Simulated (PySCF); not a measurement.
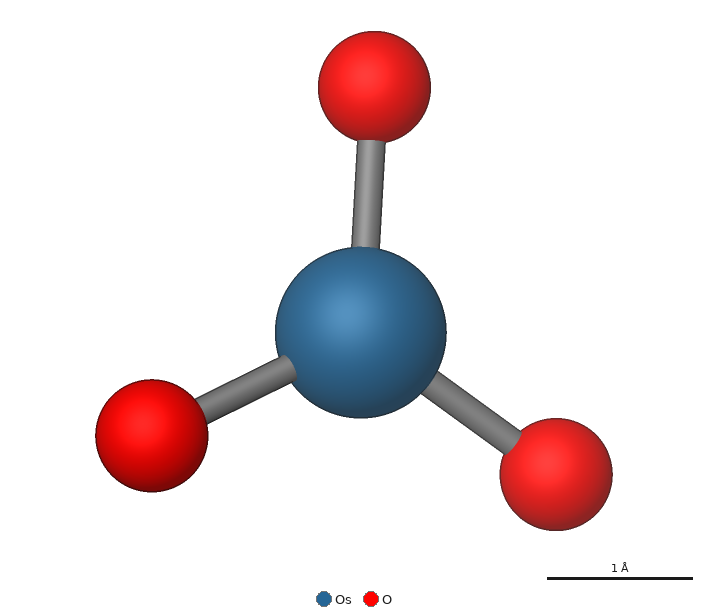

The picture shows a molecular structure as a ball-and-stick model.

The species is neutral and a spin singlet. The geometry was computed by an optimisation with PBE/def2-SVP with core potentials. Other spin states may lie lower.

Give the formula.

OsO₃, 4 atoms: 1 osmium and 3 oxygen.

How many bonds of each kind are drawn?

3 O–Os. Sticks follow a distance rule.

More results for the same structure follow; atom numbers are the same in all pictures, views and colours differ.

### Shape

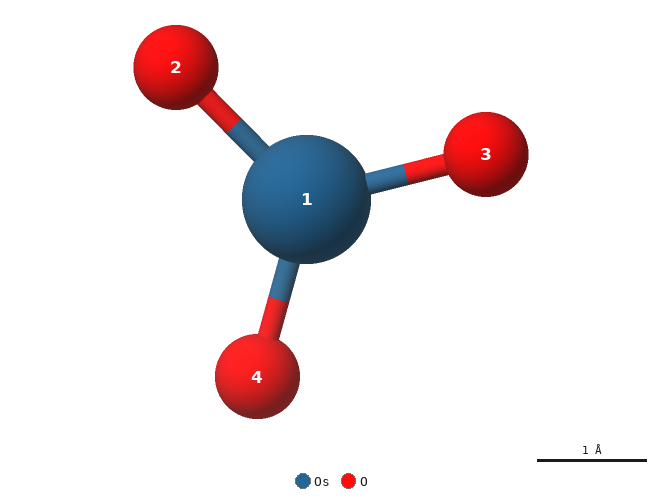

The atoms are numbered.

Which atoms are bonded, and how long are the bonds?

```json
{"bond": "Os1–O2", "length (Å)": "1.710"}
{"bond": "Os1–O3", "length (Å)": "1.710"}
{"bond": "Os1–O4", "length (Å)": "1.710"}
```

### Vibrations

Harmonic vibrations computed with RKS-based PBE, Os def2-SVP with ECP60, O def2-SVP; scalar-relativistic core potentials; density fitting (PySCF 2.14.0) at a stationary point of the same level.

List the wavenumbers.

6 modes: 106, 297, 297, 965, 965, 994 cm⁻¹.

### Thermal motion

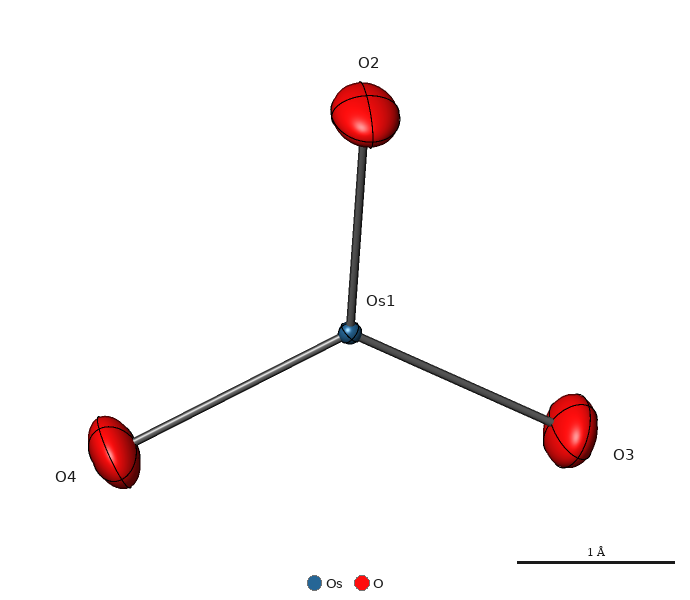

Displacement ellipsoids at the 50 % level, enlarged 3 times, from the internal vibrations of the free molecule (harmonic, no overall translation or rotation; no half-axis is drawn under 0.075 Å). Vibrations computed with RKS-based PBE, Os def2-SVP with ECP60, O def2-SVP; scalar-relativistic core potentials; density fitting (PySCF 2.14.0). Temperature: 100 K.

Which atom moves most?

O2, O3, O4, with U_eq = 0.0025 Å².

List U_eq and the three principal root-mean-square amplitudes for each kind of atom.

| atom | U_eq (Å²) | rms amplitudes (Å) |
| --- | --- | --- |
| Os1 | 0.00011 | 0.006, 0.006, 0.016 |
| O2, O3, O4 | 0.0025 | 0.032, 0.047, 0.064 |

### Charges

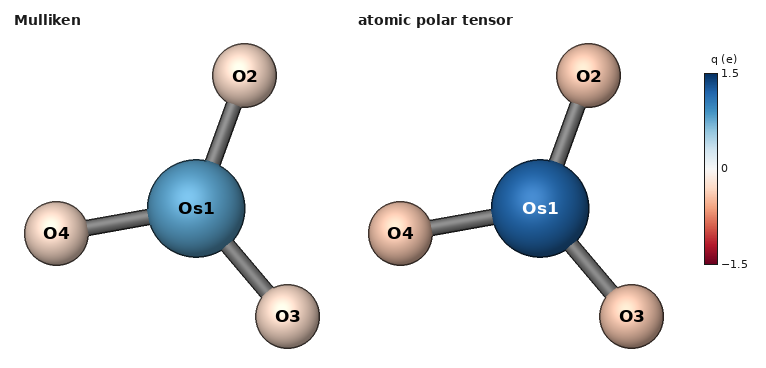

Atomic charges of one calculation by 2 schemes, on one colour scale. Level of theory: PBE/def2-SVP, core potentials on Os (PySCF 2.14.0).

Which scheme gives the most polar picture (largest mean size of the charges)?

The atomic polar tensor charges are the largest in size here.

List the charges (e), one line for each set of equivalent atoms.

```
      atom  Mulliken  atomic polar tensor
       Os1      0.82                 1.19
O2, O3, O4     −0.27                −0.40
```

Mulliken values depend strongly on the basis set and can even reverse the polarity of a bond.

The PySCF run behind this (4 atoms in its input) took 7.5 s (wall time) on 4 threads (processor not recorded).
